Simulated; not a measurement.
## Simulated STM of honeycomb BAs on Ag(111)

Wanted: filled- and empty-state images of honeycomb BAs on Ag(111).

Main program and level: unnamed code; plane-wave DFT, PBE-D3(BJ), built-in PAW, in the first sound run; inputs show where later runs differ.

**1. Set-up**

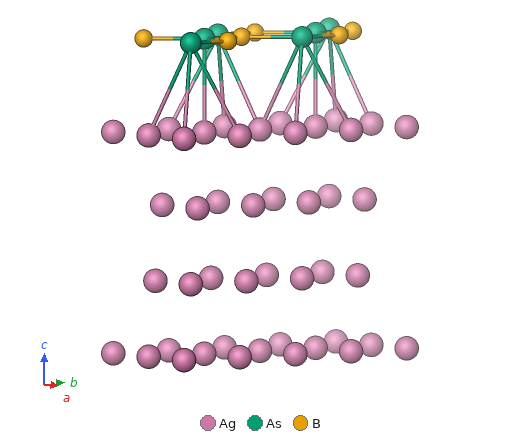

The starting structure, seen from the side, with the c axis up (silver pink, arsenic teal, boron orange). 1×2×1 cells are drawn. Bonds to atoms that aren't drawn are left out. Some periodic images of atoms are drawn too.

The cell holds 22 atoms: 16 Ag, 3 As and 3 B. Its edges and angles: a = 5.872 Å, b = 5.872 Å, c = 27.084 Å, α = 90.0°, β = 90.0°, γ = 120.0°. Vacuum lies along c.

**2. Relaxation**

The structure is relaxed first, because levels and dipoles at a surface follow the positions of the outer atoms.

Contents of input.yaml:

```yaml
crystal:
  lattice:
    - [5.8716522377, 0.0, 0.0]
    - [-2.9358261188, 5.085, 0.0]
    - [0.0, 0.0, 27.084087803]
  atoms:
    - { symbol: Ag, position: [0.0, 0.0, 0.3138374112] }
    - { symbol: Ag, position: [0.0, 0.5, 0.3138374112] }
    - { symbol: Ag, position: [0.5, 0.0, 0.3138374112] }
    - { symbol: Ag, position: [0.5, 0.5, 0.3138374112] }
    - { symbol: Ag, position: [0.33333333, 0.16666667, 0.4010237554] }
    - { symbol: Ag, position: [0.33333333, 0.66666667, 0.4010237554] }
    - { symbol: Ag, position: [0.83333333, 0.16666667, 0.4010237554] }
    - { symbol: Ag, position: [0.83333333, 0.66666667, 0.4010237554] }
    - { symbol: Ag, position: [0.16666667, 0.33333333, 0.4882100995] }
    - { symbol: Ag, position: [0.16666667, 0.83333333, 0.4882100995] }
    - { symbol: Ag, position: [0.66666667, 0.33333333, 0.4882100995] }
    - { symbol: Ag, position: [0.66666667, 0.83333333, 0.4882100995] }
    - { symbol: Ag, position: [0.0, 0.0, 0.5753964437] }
    - { symbol: Ag, position: [0.0, 0.5, 0.5753964437] }
    - { symbol: Ag, position: [0.5, 0.0, 0.5753964437] }
    - { symbol: Ag, position: [0.5, 0.5, 0.5753964437] }
    - { symbol: As, position: [0.5, 0.5, 0.6861625888] }
    - { symbol: As, position: [0.83333333, 0.16666667, 0.6861625888] }
    - { symbol: As, position: [0.16666667, 0.83333334, 0.6861625888] }
    - { symbol: B, position: [0.5, 0.83333334, 0.6861625888] }
    - { symbol: B, position: [0.83333333, 0.5, 0.6861625888] }
    - { symbol: B, position: [0.16666667, 0.16666667, 0.6861625888] }
kpoints:
  mp_grid: { grid: [6, 6, 1] }
hamiltonian:
  xc: pbe
  dispersion: d3bj
scf:
  occupations: { method: fermi_dirac, width: 0.1 }
  convergence: { dr2_threshold: 1.0e-08 }
efield:
  axis: 3
  dipole_correction: true
  ramp_position: 0.97
  ramp_width: 0.06
relax:
  f_tol: 0.015
  max_steps: 90
  constraints: [{ sites: [0, 1, 2, 3, 4, 5, 6, 7] }]
output:
  write_potential: true
  write_density: true
  volumetric_format: npy
```

Command:

```bash
dft run input.yaml --threads 4 --pin off --max-ram 12288MiB --backend cpu --events-out ev --progress --plain --runs-dir out
```

Numbers of over 12 decimals in the logs are rounded to 6 here.

Output:

```text
Engine: dft, x86_64-unknown-linux-gnu
Pseudopotentials: kind: paw
Pseudopotential: Ag, paw, valence charge 19, recommended cutoff 420 eV (normal), Ag.paw
Pseudopotential: As, paw, valence charge 15, recommended cutoff 420 eV (normal), As.paw
Pseudopotential: B, paw, valence charge 3, recommended cutoff 420 eV (normal), B.paw
Functional definition: PBE
  parameter kappa = 0.804
  parameter beta = 0.066725
  exchange = pbe_x(kappa = kappa, mu = beta*pi^2/3)
  correlation = pbe_c(beta = beta)
Crystal: 22 atoms, lattice volume = 808.659 Å³
Basis set: ecut = 420 eV, 15727 PW (Γ), exchange–correlation on 80×80×384 points (8 copies of the dense FFT grid, shifted against one another)
Bands: 215, of which v1, the nominal top of the filled ones, is band 179 counted from 1 (178 counted from 0)
Symmetry: 3 space group operations
Space group: P3 (ITA 143), of the structure as read, at distance tolerance 9.3e-5 Å
k-points: 8 of 36 (time reversal used)
Non-local potential: Ag, projectors of the file, l = 0: 3, l = 1: 2, l = 2: 2, l = 3: 1
Non-local potential: As, projectors of the file, l = 0: 2, l = 1: 2, l = 2: 3, l = 3: 1
Non-local potential: B, projectors of the file, l = 0: 2, l = 1: 2, l = 2: 1
PAW form: soft (Blöchl's): semilocal exchange-correlation on the pseudo side does not see the compensation charge
PAW one-centre angular grid: Ag, 590 points (default); XC on 64 Gauss nodes
PAW one-centre angular grid: As, 590 points (default); XC on 64 Gauss nodes
PAW one-centre angular grid: B, 110 points (default); XC on 64 Gauss nodes
Initial density: superposition of atomic densities (neutral atoms: chi_scale 0, normalization atom), corrected by the library's trained network
Initial wavefunctions: pseudopotential atomic-orbital guess
Functional: x = pbe(κ = 0.804, μ = 0.219515), c = pbe(β = 0.066725)
SCF iter   1: F=—  HF=-136489.329331 eV  |F-HF|=—  |Δ(HF+E_count)|=         —  Δρ=2.03e-3  dr2=1.06e-1  ethr=1.77e-3  p=0.098 e·Å  D=2.20e-2 V/Å  ΔV_dip=-0.60 eV  dr2_dipole=4.37e-2  V_vac-E_F(+/−)=3.79/4.38 eV  ⟨swp⟩=6.0  Hψ=6595  notcnv=0  defer=75
efield: sawtooth ramp at fractional position 0.9700 (set: `efield.ramp_position`, or a place that a band, a saddle search or an elastic batch's reference lends), width 0.0600; the density the first Hamiltonian is built on has a dipole p = 0.098 e·Å; the dipole correction subtracts the counter field D = 2.20e-2 V/Å, which shifts the + side's vacuum level by -0.60 eV against the − side's; the planar-averaged density in the ramp window peaks in size at 4.0e-5 e/Å³
preconditioner: auto → LDOS  [metal: Δε(μ)=0.074 eV  Ē_g=8.724 eV  σ=0.100 eV  W_gap=0.18  n_scr=176 (ndim 8)  ℏωp=18.5 eV  f_vac=0.506  D(μ)=5.10/eV (n_scr^D=8)  β→1.0]
SCF iter   2: F=—  HF=-136489.341945 eV  |F-HF|=—  |Δ(HF+E_count)|=   1.26e-2  Δρ=1.26e-3  dr2=3.03e-2  ethr=2.96e-5  p=0.056 e·Å  D=1.25e-2 V/Å  ΔV_dip=-0.34 eV  dr2_dipole=7.51e-4  V_vac-E_F(+/−)=4.11/4.45 eV  ⟨swp⟩=2.2  Hψ=3331  notcnv=0  defer=143
SCF iter   3: F=—  HF=-136489.338110 eV  |F-HF|=—  |Δ(HF+E_count)|=   3.83e-3  Δρ=6.23e-4  dr2=4.94e-3  ethr=8.48e-6  p=0.068 e·Å  D=1.53e-2 V/Å  ΔV_dip=-0.42 eV  dr2_dipole=4.35e-4  V_vac-E_F(+/−)=4.04/4.45 eV  ⟨swp⟩=2.0  Hψ=2581  notcnv=0  defer=143
SCF iter   4: F=—  HF=-136489.336982 eV  |F-HF|=—  |Δ(HF+E_count)|=   1.13e-3  Δρ=1.50e-4  dr2=4.22e-4  ethr=1.38e-6  p=0.065 e·Å  D=1.47e-2 V/Å  ΔV_dip=-0.40 eV  dr2_dipole=5.47e-5  V_vac-E_F(+/−)=4.06/4.46 eV  ⟨swp⟩=2.0  Hψ=2489  notcnv=0  defer=143
SCF iter   5: F=—  HF=-136489.336899 eV  |F-HF|=—  |Δ(HF+E_count)|=   8.28e-5  Δρ=3.60e-5  dr2=1.48e-5  ethr=1.18e-7  p=0.064 e·Å  D=1.43e-2 V/Å  ΔV_dip=-0.39 eV  dr2_dipole=3.66e-6  V_vac-E_F(+/−)=4.07/4.46 eV  ⟨swp⟩=2.6  Hψ=2469  notcnv=0  defer=143
SCF iter   6: F=—  HF=-136489.337603 eV  |F-HF|=—  |Δ(HF+E_count)|=   7.04e-4  Δρ=9.76e-6  dr2=1.07e-6  ethr=4.14e-9  p=0.064 e·Å  D=1.43e-2 V/Å  ΔV_dip=-0.39 eV  dr2_dipole=1.76e-7  V_vac-E_F(+/−)=4.07/4.46 eV  ⟨swp⟩=2.0  Hψ=2623  notcnv=0  defer=135
SCF iter   7: F=—  HF=-136489.337605 eV  |F-HF|=—  |Δ(HF+E_count)|=   1.50e-6  Δρ=4.88e-6  dr2=2.50e-7  ethr=2.98e-10  p=0.064 e·Å  D=1.42e-2 V/Å  ΔV_dip=-0.39 eV  dr2_dipole=1.10e-8  V_vac-E_F(+/−)=4.07/4.46 eV  ⟨swp⟩=2.4  Hψ=2396  notcnv=0  defer=135
SCF iter   8: F=—  HF=-136489.337605 eV  |F-HF|=—  |Δ(HF+E_count)|=   2.81e-7  Δρ=1.32e-6  dr2=1.61e-8  ethr=6.99e-11  p=0.064 e·Å  D=1.42e-2 V/Å  ΔV_dip=-0.39 eV  dr2_dipole=8.53e-10  V_vac-E_F(+/−)=4.07/4.46 eV  ⟨swp⟩=2.0  Hψ=2382  notcnv=0  defer=135
SCF iter   9: F=-136489.337605 eV  HF=-136489.337605 eV  |F-HF|=2.19e-8  |Δ(HF+E_count)|=   4.51e-8  Δρ=4.14e-7  dr2=1.57e-9  ethr=2.79e-12  p=0.064 e·Å  D=1.42e-2 V/Å  ΔV_dip=-0.39 eV  dr2_dipole=7.16e-11  V_vac-E_F(+/−)=4.07/4.46 eV  ⟨swp⟩=8.0  Hψ=10012  notcnv=0
SCF 1 converged in 9 iterations: F = -136489.337605 eV  dr2 = 1.57e-9
  greatest PAW one-centre occupation: 1.000 electrons in one spin orbital (limit 2), on the Ag atom at site 11 (counted from 0), in its partial waves of l = 0
relax step   1: F+E_penalty+E_count = -136489.33760492 eV  Δ(F+E_penalty+E_count) = +0.000e0 eV  max|allowed force component| = 2.420e-1 eV/Å  Δτ_max = 0.0000 Å  (9 SCF iters, accepted)
Initial density: handed on by an earlier stage of this run
Initial wavefunctions: those handed on with the density
iter 1 solved again at ethr=1.42e-4 eV; its pass at ethr=3.10e-3 eV (dr2=5.10e-1 eV) is discarded
SCF iter   1: F=—  HF=-136489.592176 eV  |F-HF|=—  |Δ(HF+E_count)|=         —  Δρ=6.77e-3  dr2=5.14e-1  ethr=1.42e-4  p=0.064 e·Å  D=1.42e-2 V/Å  ΔV_dip=-0.39 eV  dr2_dipole=9.32e-2  V_vac-E_F(+/−)=4.06/4.44 eV  ⟨swp⟩=1.9  Hψ=6303  notcnv=0  defer=86
efield: sawtooth ramp at fractional position 0.9700 (set: `efield.ramp_position`, or a place that a band, a saddle search or an elastic batch's reference lends), width 0.0600; the density the first Hamiltonian is built on has a dipole p = 0.064 e·Å; the dipole correction subtracts the counter field D = 1.42e-2 V/Å, which shifts the + side's vacuum level by -0.39 eV against the − side's; the planar-averaged density in the ramp window peaks in size at 5.1e-7 e/Å³
preconditioner: auto → LDOS  [metal: Δε(μ)=0.029 eV  Ē_g=8.815 eV  σ=0.100 eV  W_gap=0.07  n_scr=176 (ndim 8)  ℏωp=18.5 eV  f_vac=0.513  D(μ)=4.96/eV (n_scr^D=8)  β→1.0]
SCF iter   2: F=—  HF=-136489.587389 eV  |F-HF|=—  |Δ(HF+E_count)|=   4.79e-3  Δρ=3.99e-3  dr2=3.68e-1  ethr=1.42e-4  p=0.122 e·Å  D=2.74e-2 V/Å  ΔV_dip=-0.74 eV  dr2_dipole=1.20e-2  V_vac-E_F(+/−)=3.72/4.47 eV  ⟨swp⟩=3.2  Hψ=3371  notcnv=0  defer=95
[...]
SCF iter   1: F=—  HF=-136490.036499 eV  |F-HF|=—  |Δ(HF+E_count)|=         —  Δρ=3.40e-4  dr2=1.36e-3  ethr=2.43e-6  p=0.042 e·Å  D=9.50e-3 V/Å  ΔV_dip=-0.26 eV  dr2_dipole=2.17e-4  V_vac-E_F(+/−)=4.16/4.42 eV  ⟨swp⟩=2.9  Hψ=3367  notcnv=0  defer=152
efield: sawtooth ramp at fractional position 0.9700 (set: `efield.ramp_position`, or a place that a band, a saddle search or an elastic batch's reference lends), width 0.0600; the density the first Hamiltonian is built on has a dipole p = 0.042 e·Å; the dipole correction subtracts the counter field D = 9.50e-3 V/Å, which shifts the + side's vacuum level by -0.26 eV against the − side's; the planar-averaged density in the ramp window peaks in size at 7.7e-7 e/Å³
preconditioner: auto → LDOS  [metal: Δε(μ)=0.113 eV  Ē_g=8.961 eV  σ=0.100 eV  W_gap=0.26  n_scr=176 (ndim 8)  ℏωp=18.5 eV  f_vac=0.528  D(μ)=7.84/eV (n_scr^D=40)  β→1.0]
SCF iter   2: F=—  HF=-136490.036412 eV  |F-HF|=—  |Δ(HF+E_count)|=   8.68e-5  Δρ=2.03e-4  dr2=6.79e-4  ethr=3.79e-7  p=0.042 e·Å  D=9.30e-3 V/Å  ΔV_dip=-0.25 eV  dr2_dipole=7.83e-6  V_vac-E_F(+/−)=4.17/4.42 eV  ⟨swp⟩=2.0  Hψ=3222  notcnv=0  defer=152
SCF iter   3: F=—  HF=-136490.036299 eV  |F-HF|=—  |Δ(HF+E_count)|=   1.13e-4  Δρ=6.64e-5  dr2=5.18e-5  ethr=1.90e-7  p=0.042 e·Å  D=9.45e-3 V/Å  ΔV_dip=-0.26 eV  dr2_dipole=6.44e-6  V_vac-E_F(+/−)=4.16/4.42 eV  ⟨swp⟩=2.0  Hψ=2878  notcnv=0  defer=152
SCF iter   4: F=—  HF=-136490.036279 eV  |F-HF|=—  |Δ(HF+E_count)|=   2.06e-5  Δρ=1.70e-5  dr2=5.26e-6  ethr=1.45e-8  p=0.042 e·Å  D=9.45e-3 V/Å  ΔV_dip=-0.26 eV  dr2_dipole=1.80e-6  V_vac-E_F(+/−)=4.16/4.42 eV  ⟨swp⟩=2.9  Hψ=2963  notcnv=0  defer=152
SCF iter   5: F=—  HF=-136490.036975 eV  |F-HF|=—  |Δ(HF+E_count)|=   6.96e-4  Δρ=3.98e-6  dr2=5.25e-7  ethr=1.47e-9  p=0.042 e·Å  D=9.45e-3 V/Å  ΔV_dip=-0.26 eV  dr2_dipole=2.13e-7  V_vac-E_F(+/−)=4.16/4.42 eV  ⟨swp⟩=2.0  Hψ=2394  notcnv=0  defer=152
SCF iter   6: F=—  HF=-136490.036975 eV  |F-HF|=—  |Δ(HF+E_count)|=   4.75e-8  Δρ=1.74e-6  dr2=2.40e-8  ethr=1.47e-10  p=0.042 e·Å  D=9.45e-3 V/Å  ΔV_dip=-0.26 eV  dr2_dipole=5.18e-9  V_vac-E_F(+/−)=4.16/4.42 eV  ⟨swp⟩=2.0  Hψ=2324  notcnv=0  defer=152
SCF iter   7: F=-136490.036975 eV  HF=-136490.036975 eV  |F-HF|=1.13e-8  |Δ(HF+E_count)|=   3.37e-8  Δρ=5.93e-7  dr2=3.26e-9  ethr=2.79e-12  p=0.042 e·Å  D=9.45e-3 V/Å  ΔV_dip=-0.26 eV  dr2_dipole=2.61e-10  V_vac-E_F(+/−)=4.16/4.42 eV  ⟨swp⟩=8.0  Hψ=9893  notcnv=0
SCF 10 converged in 7 iterations: F = -136490.036975 eV  dr2 = 3.26e-9
relax step  10: F+E_penalty+E_count = -136490.03697538 eV  Δ(F+E_penalty+E_count) = -3.142e-4 eV  max|allowed force component| = 8.052e-3 eV/Å  Δτ_max = 0.0121 Å  (7 SCF iters, accepted)
NSCF: frozen V_eff on 8 k-points
the band table was solved once a step of the walk had ended and its energy, with any forces and stress, was formed, with the checks that follow a solve (7629 applications of the Hamiltonian). They found nothing against the state; the energy, forces and stress were not computed again (output.eigenvalues in the input reference)
SCF converged after 7 iterations
Free energy (F): -136490.036975 eV
Harris-Foulkes:  -136490.036975 eV  (|F-HF|=1.13e-8)
Internal energy: -136489.792245 eV  (E = F + TS)
E sigma→0 (E₀):  -136489.914610 eV
Entropy (-TS):   -0.244730 eV (-11.124 meV/atom)
Fermi energy:    4.623417 eV
Dipole field:    D = 0.009443 V/Å  (p = 0.042202 e·Å, saw-weighted, corrected)
Work function:   Φ+ = 4.1633 eV   Φ− = 4.4190 eV
Levels:          The Fermi level and band energies are counted from a zero that moves with the ramp; work functions are not
--- Per-component energies (eV) ---
  E_band       = -8587.457993
  E_kinetic    = 8884.563140
  E_local      = -642646.309927  (includes V_loc(G=0)·N_el)
  E_nonlocal   = -691.894062
  E_hartree    = 317935.144586
  E_xc         = -3286.497558
  E_vxc        = -4103.236334  (∫ρ·V_xc dr)
  E_paw        = -68177.721533  (= ΣΔE_a)
  E_vpaw       = -5903.030287  (= ΣTr[D̂ρ^β])
  E_aug_tail   = 0.005179  (compensation charges beyond the density's cutoff)
  E_efield     = 0.000199  (sawtooth field / dipole correction)
  E_vefield    = 2.126495  (∫n·V_field dr)
  E_ewald      = 251502.163308
  E_disp       = -9.245578  (pairwise vdW)
  E_smearing   = -0.244730  (= −TS)
  E_closure    = -0.000000  (closes the sum)
  Σ components = -136490.036975   (vs F -136490.036975, Δ=0.00e0)
--- Forces (eV/Å), atoms counted from 1 ---
  atom   1  Ag     0.00213696    -0.00217436     0.09197243
  atom   2  Ag     0.00081457     0.00293785     0.09197243
  atom   3  Ag    -0.00295154    -0.00076348     0.09197243
  atom   4  Ag     0.00000000    -0.00000000     0.08425758
  atom   5  Ag    -0.01012310     0.04033640    -0.11107690
  atom   6  Ag     0.03999389    -0.01140134    -0.11107690
  atom   7  Ag    -0.00000000    -0.00000000    -0.03276227
  atom   8  Ag    -0.02987080    -0.02893506    -0.11107690
  atom   9  Ag     0.00061682    -0.00034300     0.00086840
  atom  10  Ag     0.00000000     0.00000000     0.00099418
  atom  11  Ag    -0.00001137     0.00070568     0.00086840
  atom  12  Ag    -0.00060545    -0.00036268     0.00086840
  atom  13  Ag    -0.00009310    -0.00005000     0.00458457
  atom  14  Ag     0.00008985    -0.00005562     0.00458457
  atom  15  Ag     0.00000325     0.00010562     0.00458457
  atom  16  Ag     0.00000000     0.00000000     0.00593424
  atom  17  As     0.00000000     0.00000000    -0.00805175
  atom  18  As    -0.00000000     0.00000000    -0.00116893
  atom  19  As    -0.00000000     0.00000000    -0.00207729
  atom  20  B      0.00106089    -0.00140481    -0.00204585
  atom  21  B     -0.00174705    -0.00021636    -0.00204585
  atom  22  B      0.00068615     0.00162117    -0.00204585
  max |Σ_I F_I| component: 3.37e-5 eV/Å
--- Band table (eV; the first three rows and the last of 8) ---
  k-point 0: bands = [... 175 lower, 3.7980, 4.3725, 4.8364, 4.8633, 4.8633, 5.5883, 5.5883, 5.5971, ... 32 higher]
  k-point 1: bands = [... 175 lower, 3.8338, 4.0153, 4.5226, 4.6353, 4.6600, 4.7794, 5.4586, 5.5482, ... 32 higher]
  k-point 2: bands = [... 175 lower, 3.1428, 3.8386, 4.2498, 4.4377, 4.7130, 5.1765, 5.3431, 5.5174, ... 32 higher]
  k-point 7: bands = [... 175 lower, 2.7637, 2.7659, 4.1496, 4.4587, 4.4640, 5.5111, 6.0072, 6.0244, ... 32 higher]
--- Relaxed structure (10 steps of the walk, 9 accepted, 0 SCFs on fresh bases) ---
  F+E_penalty+E_count = -136490.03697538 eV   max|allowed force component| = 8.052e-3 eV/Å
  atoms:
    - { symbol: Ag, position: [0.0, -4.0371746312406574e-17, 0.313837] }
    - { symbol: Ag, position: [0.0, 0.500000, 0.313837] }
    - { symbol: Ag, position: [0.5, -4.0371746312406574e-17, 0.313837] }
    - { symbol: Ag, position: [0.5, 0.500000, 0.313837] }
    - { symbol: Ag, position: [0.333333, 0.166667, 0.401024] }
    - { symbol: Ag, position: [0.333333, 0.666667, 0.401024] }
    - { symbol: Ag, position: [0.833333, 0.166667, 0.401024] }
    - { symbol: Ag, position: [0.833333, 0.666667, 0.401024] }
    - { symbol: Ag, position: [0.168426, 0.338297, 0.486518] }
    - { symbol: Ag, position: [0.166667, 0.833333, 0.485361] }
    - { symbol: Ag, position: [0.661703, 0.330130, 0.486518] }
    - { symbol: Ag, position: [0.669870, 0.831574, 0.486518] }
    - { symbol: Ag, position: [0.012313, 0.011876, 0.570810] }
    - { symbol: Ag, position: [-0.011876, 0.500437, 0.570810] }
    - { symbol: Ag, position: [0.499563, -0.012313, 0.570810] }
    - { symbol: Ag, position: [0.5, 0.500000, 0.574619] }
    - { symbol: As, position: [0.5, 0.500000, 0.677901] }
    - { symbol: As, position: [0.833333, 0.166667, 0.664326] }
    - { symbol: As, position: [0.166667, 0.833333, 0.663928] }
    - { symbol: B, position: [0.500316, 0.824218, 0.650908] }
    - { symbol: B, position: [0.823902, 0.499684, 0.650908] }
    - { symbol: B, position: [0.175782, 0.176098, 0.650908] }
```

The job ended after 4.1 min (4 threads of Intel Xeon Platinum 8488C (Sapphire Rapids), shared host; peak memory 3.7 GiB).

Step by step:

| step | energy less that of the first step (eV) | largest force component (eV/Å) |
| --- | --- | --- |
| 1 | 0.0000 | 0.2420 |
| 2 | -0.1623 | 0.1801 |
| 3 | -0.2875 | 0.2385 |
| 4 | -0.4487 | 0.3266 |
| 5 | -0.5823 | 0.2771 |
| 6 | -0.6845 | 0.2076 |
| 7 | -0.6360 | 0.8158 |
| 8 | -0.6989 | 0.0362 |
| 9 | -0.6991 | 0.0218 |
| 10 | -0.6994 | 0.0081 |

Relaxation step 7 was tried and not accepted.

Forces are held to the 3 operations that the run works with; a distortion that breaks them can't arise in this run.

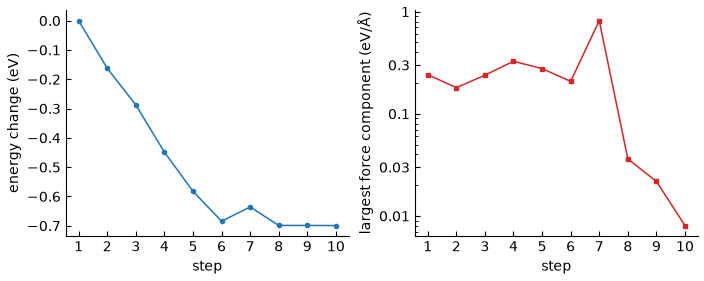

Energy and largest force along the relaxation.

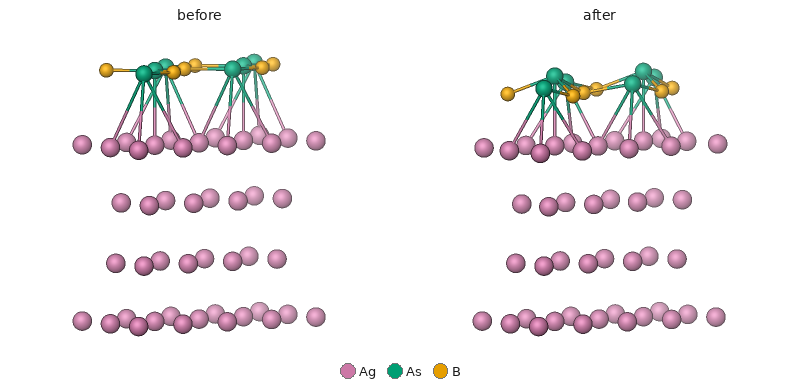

The structure before and after the relaxation, drawn at the same scale. Bonds to atoms that aren't drawn are left out.

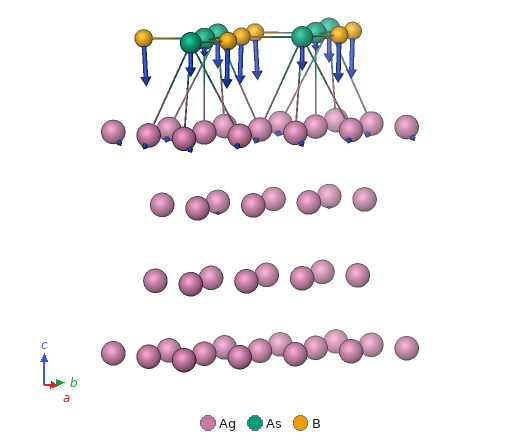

Displacements in the relaxation, exaggerated; the longest in the cell stands for 0.96 Å. Bonds to atoms that aren't drawn are left out. 1×2×1 cells are drawn. Some periodic images of atoms are drawn too.

The atoms that moved most (Å):

| atom | dx | dy | dz | length |
| --- | --- | --- | --- | --- |
| B20 | 0.029 | -0.046 | -0.955 | 0.956 |
| B21 | -0.054 | -0.002 | -0.955 | 0.956 |
| B22 | 0.026 | 0.048 | -0.955 | 0.956 |
| As19 | 0.000 | 0.000 | -0.602 | 0.602 |
| As18 | 0.000 | 0.000 | -0.591 | 0.591 |
| As17 | 0.000 | 0.000 | -0.224 | 0.224 |
| Ag15 | 0.034 | -0.063 | -0.124 | 0.143 |
| Ag13 | 0.037 | 0.060 | -0.124 | 0.143 |

Final coordinates:

```cif
data_structure
_symmetry_space_group_name_H-M 'P 1'
_symmetry_Int_Tables_number 1
_cell_length_a 5.8717
_cell_length_b 5.8717
_cell_length_c 27.0841
_cell_angle_alpha 90.000
_cell_angle_beta 90.000
_cell_angle_gamma 120.000
_cell_volume 808.66
loop_
_atom_site_label
_atom_site_type_symbol
_atom_site_fract_x
_atom_site_fract_y
_atom_site_fract_z
_atom_site_occupancy
Ag1 Ag 0.00000 0.00000 0.31384 1
Ag2 Ag 0.00000 0.50000 0.31384 1
Ag3 Ag 0.50000 0.00000 0.31384 1
Ag4 Ag 0.50000 0.50000 0.31384 1
Ag5 Ag 0.33333 0.16667 0.40102 1
Ag6 Ag 0.33333 0.66667 0.40102 1
Ag7 Ag 0.83333 0.16667 0.40102 1
Ag8 Ag 0.83333 0.66667 0.40102 1
Ag9 Ag 0.16843 0.33830 0.48652 1
Ag10 Ag 0.16667 0.83333 0.48536 1
Ag11 Ag 0.66170 0.33013 0.48652 1
Ag12 Ag 0.66987 0.83157 0.48652 1
Ag13 Ag 0.01231 0.01188 0.57081 1
Ag14 Ag 0.98812 0.50044 0.57081 1
Ag15 Ag 0.49956 0.98769 0.57081 1
Ag16 Ag 0.50000 0.50000 0.57462 1
As17 As 0.50000 0.50000 0.67790 1
As18 As 0.83333 0.16667 0.66433 1
As19 As 0.16667 0.83333 0.66393 1
B20 B 0.50032 0.82422 0.65091 1
B21 B 0.82390 0.49968 0.65091 1
B22 B 0.17578 0.17610 0.65091 1
```

Numbers from this step:

- energy at zero smearing: -136489.9146 eV
- work function, upper face: 4.163 eV
- work function, lower face: 4.419 eV
- dipole along the normal: 0.04220 e·Å
- step between the vacuum levels: -0.2558 eV

The relaxation took 10 steps and lowered the energy by 0.70 eV; the largest force on the free atoms ends at 0.0081 eV/Å.

The work function of the upper face is 4.16 eV.

[end of part 1 of 3]

[Logs are printed without paths, hosts, clocks, repeated set-up lines and the standing remarks that a program may print on its own settings, such as how far it seeks lower states.]

[Hosts, paths, dates, database ids (printed as entryN), source tags and the programs' standing remarks are cut or masked in the printed files.]
